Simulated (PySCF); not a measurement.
C$_{2}$H$_{10}$OSi$_{2}$ (SMILES OC([SiH3])C[SiH3])

The calculation's input:

```
{"job": {"kind": "nmr", "xc": "PBE0", "basis": "pcSseg-1"}, "charge": 0, "multiplicity": 1}
C     -0.482947     0.525263    -0.147745
Si    -2.262673     0.072564     0.378335
C      0.598310    -0.262936     0.589426
Si     2.314978    -0.005191    -0.178955
O     -0.353169     0.407061    -1.557858
H     -0.331311     1.598636     0.060898
H     -2.503024    -1.344424    -0.046927
H     -2.436641     0.167673     1.861528
H     -3.257922     0.955540    -0.298277
H      0.632931     0.030564     1.652285
H      0.379156    -1.347303     0.582478
H      2.474005    -0.766742    -1.453586
H      3.353564    -0.502045     0.779526
H      2.550560     1.447803    -0.432873
H     -0.450765    -0.524157    -1.790075
```

Command:

```sh
OMP_NUM_THREADS=1 python cluster_run.py task.json out
```

Geometry: PBE0-D3(BJ)/def2-SVP.

The calculation used PBE0/pcSseg-1, SCF density, gas phase, non-relativistic in PySCF 2.14.0.

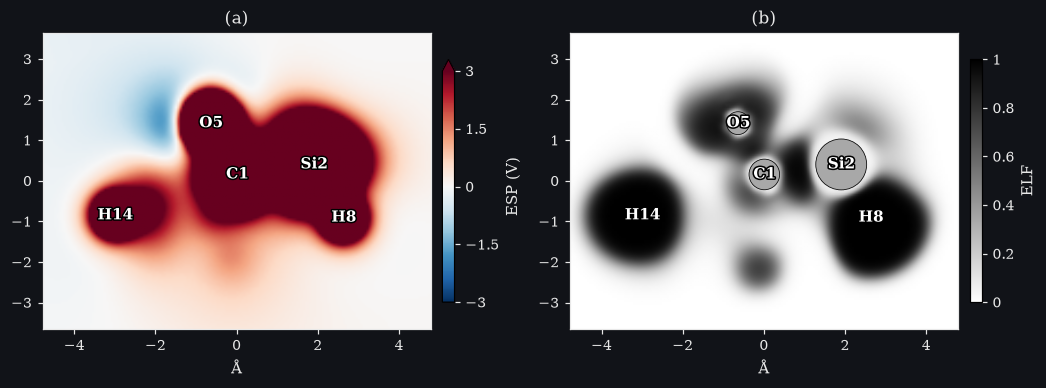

Figure 1. (a) electrostatic potential; (b) electron localisation function on the plane of atoms C1, Si2 and H8. Grey discs cover the atomic cores in the ELF map.

**What does the map show?**

- Atoms in the plane: C, Si, O and H.
- C–O (1.42 Å): the ELF peaks at about 0.90 between the atoms (a polar covalent bond).
- C–Si (1.91 Å): the ELF peaks at about 1 between the atoms (a covalent bond).
- Si–H (1.50 Å): the ELF climbs to about 1 towards the hydrogen, as it does in any bond to H.
- The ELF also peaks beside O5, away from the bonds: lone-pair regions.
- In this plane, outside the dense part of the molecule, the potential is most negative (−1.7 V) near O5.

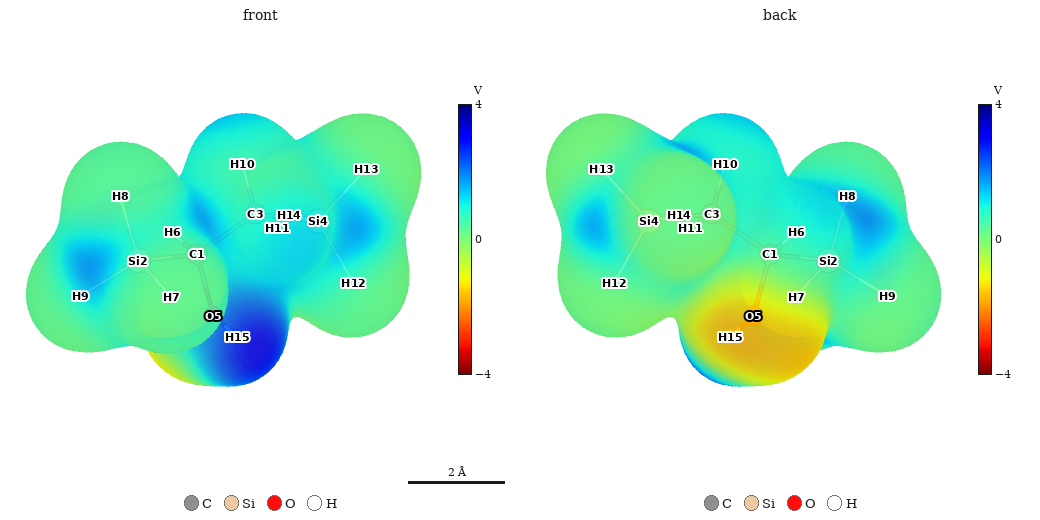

Figure 2. The molecular electrostatic potential painted on the density surface at 0.004 e/bohr³, seen from the front and from behind; the colour scale runs from red (negative) to blue (positive).

**Where is the surface potential most negative and most positive?**

The most negative region (about −1.7 V) lies over O5, the most positive (about +3.0 V) over H15. O5 is a likely acceptor of a hydrogen bond.

Run time: the PBE0/pcSseg-1 NMR shielding run behind this (15 atoms in its input) took 23 s of wall time on one thread of Arm Neoverse V1, with a peak memory of 0.85 GiB. The host was shared, so the time is rough.
